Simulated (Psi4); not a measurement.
**CH2BrCl (bromochloromethane) at SCAN/def2-TZVP (density fitting with cc-pvqz-jkfit, sweep point 5)**

Aim: the vertical singlet–triplet gap of CH2BrCl (bromochloromethane) at SCAN/def2-TZVP (density fitting with cc-pvqz-jkfit, sweep point 5), from 2 runs. 

Program for the calculation: Psi4 1.11.

6 further runs of the same task are left out: 6 that didn't finish.

## Step 1: The system as given

CH2BrCl: 5 atoms, total charge 0, spin state singlet. SMILES: `ClCBr`. The shape is that of a PBE0-D4/def2-TZVP optimisation.

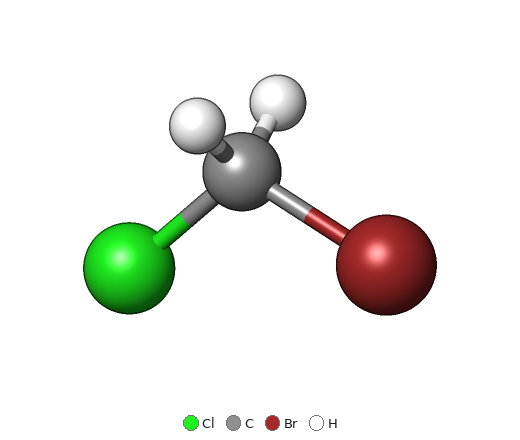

The structure, seen from a chosen angle (chlorine green, carbon grey, bromine red, hydrogen white).

## Step 2: A single-point energy at SCAN/def2-TZVP (density fitting with cc-pvqz-jkfit, sweep point 5)

ch2brcl.py reads:

```python
import psi4

psi4.set_memory('1600 MB')
psi4.set_num_threads(1)
psi4.set_output_file('ch2brcl.out', False)

mol = psi4.geometry("""
0 1
Cl    -1.615160     0.158590     0.518920
C      0.000480     0.049280    -0.158560
Br     1.312450    -0.602100     1.097990
H      0.318120     1.039590    -0.466820
H     -0.015900    -0.645360    -0.991530
units angstrom
symmetry c1
""")

psi4.set_options({
    'reference': 'rks',
    'puream': True,
    'scf_type': 'df',
    'dft_radial_points': 99,
    'dft_spherical_points': 590,
    'df_basis_scf': 'cc-pvqz-jkfit',
})

result, w = psi4.energy("scan/def2-TZVP", molecule=mol, return_wfn=True)
print(f'scan/def2-TZVP energy: {result:.10f} Eh')
for k, v in sorted(psi4.core.scalar_variables().items()):
    print(f'{k:45s} {v:18.10f}')
```

Launch:

```sh
$ python ch2brcl.py
```

ch2brcl.out:

```text
[...]
  Running in c1 symmetry.
[...]
  Nuclear repulsion =  219.356437009983296
[...]
  Multiplicity = 1
[...]
  Nalpha       = 30
  Nbeta        = 30
[...]
    Number of basis functions: 128
[...]
   @DF-RKS iter   1: -3073.45148562700069   -1.14019e+00   1.26924e-02 ADIIS/DIIS
[...]
   @DF-RKS iter   9: -3073.88944942865464   -4.71382e-08   7.50645e-07 DIIS
[...]
    Orbital Energies [Eh]
    ---------------------
    Doubly Occupied:
       1A   -482.282378     2A   -101.228405     3A    -62.307606
       4A    -56.092517     5A    -56.089309     6A    -56.089187
       7A    -10.157106     8A     -9.376734     9A     -8.643027
      10A     -7.122397    11A     -7.113031    12A     -7.112476
      13A     -6.448221    14A     -6.435299    15A     -6.434804
      16A     -2.542597    17A     -2.539358    18A     -2.538996
      19A     -2.529544    20A     -2.529542    21A     -0.855109
      22A     -0.760309    23A     -0.630436    24A     -0.464630
      25A     -0.432921    26A     -0.408945    27A     -0.298470
      28A     -0.295882    29A     -0.272877    30A     -0.269333
[...]
  @DF-RKS Final Energy: -3073.88944942865464
   => Energetics <=
    Nuclear Repulsion Energy =            219.3564370099832956
    One-Electron Energy =               -4707.6944329866273620
    Two-Electron Energy =                1540.4282245124463770
    DFT Exchange-Correlation Energy =    -125.9796779644566129
    Empirical Dispersion Energy =           0.0000000000000000
    VV10 Nonlocal Energy =                  0.0000000000000000
    Total Energy =                      -3073.8894494286546433
[...]
 Multipole Moments:
 ------------------------------------------------------------------------------------
     Multipole            Electronic (a.u.)      Nuclear  (a.u.)        Total (a.u.)
 ------------------------------------------------------------------------------------
 L = 1.  Multiply by 2.5417464519 to convert [e a0] to [Debye]
 Dipole X            :          6.6477700           -6.5299716            0.1177984
 Dipole Y            :         -2.7401292            2.9054683            0.1653391
 Dipole Z            :          4.5672930           -5.1732225           -0.6059295
 Magnitude           :                                                    0.6390337
[...]
```

Standard output:

```text
scan/def2-TZVP energy: -3073.8894494287 Eh
CURRENT ENERGY                                  -3073.8894494287
CURRENT REFERENCE ENERGY                        -3073.8894494287
DD SOLVATION ENERGY                                 0.0000000000
DFT FUNCTIONAL TOTAL ENERGY                     -3073.8894494287
DFT TOTAL ENERGY                                -3073.8894494287
DFT VV10 ENERGY                                     0.0000000000
DFT XC ENERGY                                    -125.9796779645
GRID ELECTRONS ALPHA                               29.9999998919
GRID ELECTRONS BETA                                29.9999998919
GRID ELECTRONS TOTAL                               59.9999997838
NUCLEAR REPULSION ENERGY                          219.3564370100
ONE-ELECTRON ENERGY                             -4707.6944329866
PCM POLARIZATION ENERGY                             0.0000000000
PE ENERGY                                           0.0000000000
SCF ITERATION ENERGY                            -3073.8894494287
SCF ITERATIONS                                      9.0000000000
SCF TOTAL ENERGY                                -3073.8894494287
TWO-ELECTRON ENERGY                              1540.4282245124
XC GRID RADIAL POINTS                              99.0000000000
XC GRID SPHERICAL POINTS                          590.0000000000
XC GRID TOTAL POINTS                           273514.0000000000
```

It took 36 s on 1 thread of Intel Xeon at 2.70GHz, shared host; peak memory 1.3 GiB.

## Step 3: The triplet, same level

ch2brcl.py reads:

```python
import psi4

psi4.set_memory(1600000000)
psi4.set_num_threads(1)
psi4.set_output_file('psi4.out', False)

mol = psi4.geometry("""
0 3
Cl    -1.615160     0.158590     0.518920
C      0.000480     0.049280    -0.158560
Br     1.312450    -0.602100     1.097990
H      0.318120     1.039590    -0.466820
H     -0.015900    -0.645360    -0.991530
symmetry c1
""")

psi4.set_options({
    'basis': 'def2-TZVP',
    'reference': 'uks',
    'puream': True,
    'scf_type': 'df',
    'dft_radial_points': 99,
    'dft_spherical_points': 590,
    'df_basis_scf': 'cc-pvqz-jkfit',
    'maxiter': 100,
})

energy_value, wavefunction = psi4.energy("scan", molecule=mol, return_wfn=True)
print('E =', round(energy_value, 9))
```

Launch:

```sh
$ python ch2brcl.py
```

psi4.out:

```text
[...]
  Running in c1 symmetry.
[...]
  Nuclear repulsion =  219.356437009983296
[...]
  Multiplicity = 3
[...]
  Nalpha       = 31
  Nbeta        = 29
[...]
    Number of basis functions: 128
[...]
   @DF-UKS iter   1: -3073.05593000034332   -7.44636e-01   1.35761e-02 DIIS/ADIIS
[...]
   @DF-UKS iter  12: -3073.69763316890021   -1.01268e-07   6.85266e-07 DIIS
[...]
   @S^2 Observed:                2.006945888E+00
[...]
    Orbital Energies [Eh]
    ---------------------
    Alpha Occupied:
       1A   -482.319564     2A   -101.221961     3A    -62.343745
       4A    -56.130553     5A    -56.126971     6A    -56.124519
       7A    -10.096173     8A     -9.369196     9A     -8.679469
      10A     -7.113691    11A     -7.107751    12A     -7.105051
      13A     -6.484847    14A     -6.475658    15A     -6.468508
      16A     -2.581137    17A     -2.579407    18A     -2.574235
      19A     -2.567058    20A     -2.566690    21A     -0.853027
      22A     -0.785643    23A     -0.638670    24A     -0.468503
      25A     -0.429140    26A     -0.411803    27A     -0.343422
      28A     -0.310432    29A     -0.291519    30A     -0.286252
      31A     -0.083499
[...]
  @DF-UKS Final Energy: -3073.69763316890021
   => Energetics <=
    Nuclear Repulsion Energy =            219.3564370099832956
    One-Electron Energy =               -4706.7165003360150877
    Two-Electron Energy =                1539.6588261912841062
    DFT Exchange-Correlation Energy =    -125.9963960341522125
    Empirical Dispersion Energy =           0.0000000000000000
    VV10 Nonlocal Energy =                  0.0000000000000000
    Total Energy =                      -3073.6976331689002109
[...]
 Multipole Moments:
 ------------------------------------------------------------------------------------
     Multipole            Electronic (a.u.)      Nuclear  (a.u.)        Total (a.u.)
 ------------------------------------------------------------------------------------
 L = 1.  Multiply by 2.5417464519 to convert [e a0] to [Debye]
 Dipole X            :          6.8154746           -6.5299716            0.2855029
 Dipole Y            :         -2.8132937            2.9054683            0.0921746
 Dipole Z            :          4.6954810           -5.1732225           -0.4777415
 Magnitude           :                                                    0.5641321
[...]
```

On the terminal:

```text
E = -3073.697633169
```

Run time: 69 s. Hardware: 1 thread of Intel Xeon at 2.70GHz, shared host; peak memory 1.3 GiB.

## Step 4: Summary of results

Level: SCAN/def2-TZVP (density fitting with cc-pvqz-jkfit, sweep point 5).

```
                                        quantity           value
                           singlet: total energy  -3073.88945 Eh
                          singlet: dipole moment          1.62 D
                            singlet: HOMO energy        -7.33 eV
                            singlet: LUMO energy        -1.41 eV
                          singlet: HOMO–LUMO gap         5.92 eV
                           triplet: total energy  -3073.69763 Eh
                          triplet: dipole moment          1.43 D
     triplet: HOMO energy (highest over α and β)        -2.27 eV
                                   triplet: ⟨S²⟩           2.007
vertical energy of the triplet above the singlet        5.220 eV
```

At this shape the triplet lies 5.22 eV (504 kJ/mol) above the singlet.
